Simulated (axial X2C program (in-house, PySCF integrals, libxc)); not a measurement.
Relativistic diatomic calculation for LrB⁺

System: LrB⁺. The reference is closed-shell LrB²⁺; the roots are the vertical energy changes on adding an electron to it, which gives states of LrB⁺. The distance is the PBE0 minimum at charge 1.
Method: EOM-EA-CCSD, two-component X2C with atomic mean-field Coulomb and Gaunt terms, Lr dyall-cv3z, B dyall-av3z (cores contracted) (axial X2C program (in-house, PySCF integrals, libxc)).

The input:
```
{"zs": [103, 5], "q": 1, "bas": ["dyall-cv3z", "dyall-av3z"], "r0": 2.46, "eom": "ea", "thr": -1.0, "nmax": 92, "grid": [1, 0.96, 1.045, 0.92, 1.09, 1.15]}
```

The line is the task of a batch: nuclear charges, charge, bases, a first guess of the distance and further settings. This report covers the levels named above. The log is that of the reference distance 2.617 Å.

The run was one of a batch that the task file lists, launched with:
```bash
python <driver script> task.json out
```

Log:
```
two-component X2C + atomic mean field  HF
basis functions 273  fitting functions 1304  grid points 5080
iter        total energy     max residual
   1     -37668.009384897     2.56e+00
   2     -37668.056324245     1.68e-02
   3     -37668.056806729     1.30e-01
   4     -37668.057865056     1.13e-02
   5     -37668.057884840     3.43e-04
   6     -37668.057891683     2.65e-03
   7     -37668.057893176     8.94e-04
   8     -37668.057894697     1.16e-03
   9     -37668.057895846     1.38e-03
  10     -37668.057896625     6.12e-04
  11     -37668.057896878     3.20e-05
  12     -37668.057896937     1.30e-04
  13     -37668.057896942     4.42e-05
  14     -37668.057896943     3.00e-06
  15     -37668.057896943     4.12e-06
  16     -37668.057896943     2.38e-06
  17     -37668.057896943     3.22e-07
converged
one-electron -51038.29584698  Coulomb 13910.78260234  exact exchange -598.77531702  xc functional 0.00000000  nuclear repulsion 104.13689860  atomic mean-field constant -45.90623387
correlated 18  virtual 358  natural virtual 84  E(MP2) -0.744425917  MP2 remainder -0.180349501
iter   CCSD correlation   residual
   1     -0.520448968   2.08e-01
   2     -0.545701566   1.11e-01
   3     -0.547425168   5.65e-02
   4     -0.546779063   2.11e-02
   5     -0.547630489   1.02e-02
   6     -0.547614852   5.17e-03
   7     -0.547507484   2.50e-03
   8     -0.547577509   1.68e-03
   9     -0.547540062   1.28e-03
  10     -0.547569747   9.06e-04
  11     -0.547560159   6.20e-04
  12     -0.547558256   3.90e-04
  13     -0.547556299   2.13e-04
  14     -0.547557024   1.12e-04
  15     -0.547558423   6.66e-05
  16     -0.547558700   3.66e-05
  17     -0.547558578   1.77e-05
  18     -0.547558499   9.87e-06
  19     -0.547558275   6.69e-06
  20     -0.547558242   4.83e-06
  21     -0.547558231   3.60e-06
(T) -0.011892689364657706  T1 0.0264  D1 0.0699  max T2 0.297
EOM-EA-CCSD roots
2*Omega      energy/Eh   energy/eV  one-particle weight
    1      -0.44145143    -12.0125      0.915
    1      -0.42578047    -11.5861      0.903
    1      -0.35870963     -9.7610      0.152
    1      -0.35635351     -9.6969      0.203
    1      -0.35494966     -9.6587      0.417
    3      -0.43583907    -11.8598      0.910
    3      -0.36825755    -10.0208      0.925
    3      -0.35456001     -9.6481      0.002
    3      -0.33208224     -9.0364      0.765
    5      -0.35607710     -9.6894      0.825
    5      -0.35249077     -9.5918      0.063
    7      -0.28459024     -7.7441      0.000
```

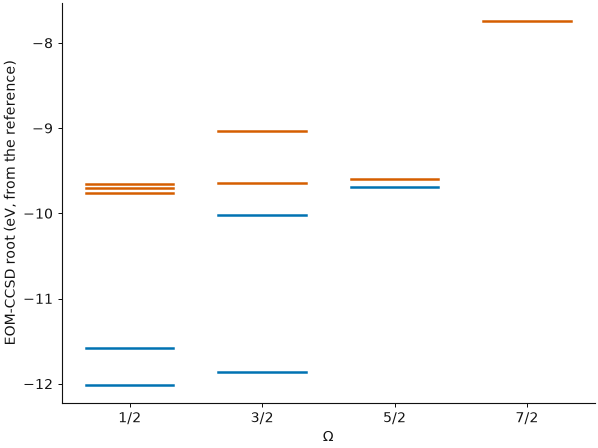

*EOM-CCSD roots by Ω at 2.62 Å; roots whose one-particle weight is under 0.8 have the second colour.*

The lowest has Ω = 1/2 and lies at −12.013 eV, with one-particle weight 0.91. 7 of the 12 roots are less well described at this level.

Results in brief:

```
                                                                                                           quantity                                                                 value
                                                                                                            outcome                                                             converged
                                                                                   HF energy of the reference LrB²⁺                                                  −37668.05790 hartree
                                                                                  MP2 energy of the reference LrB²⁺                                                  −37668.80232 hartree
CCSD energy of the reference LrB²⁺ (with the MP2 share of the virtual spinors left out of the coupled-cluster step)                                                  −37668.78580 hartree
                                                                              CCSD(T) energy of the reference LrB²⁺                                                  −37668.79770 hartree
                                           T1 diagnostic (spinor form; for a closed shell √2 times the usual value)                                                                 0.026
                                                                                                           hardware  1 thread of Arm Neoverse N1, 98 GiB of memory available, shared host
                                                                                                          wall time                                                                  51 s
                                                                                                        peak memory                                                               1.1 GiB
```
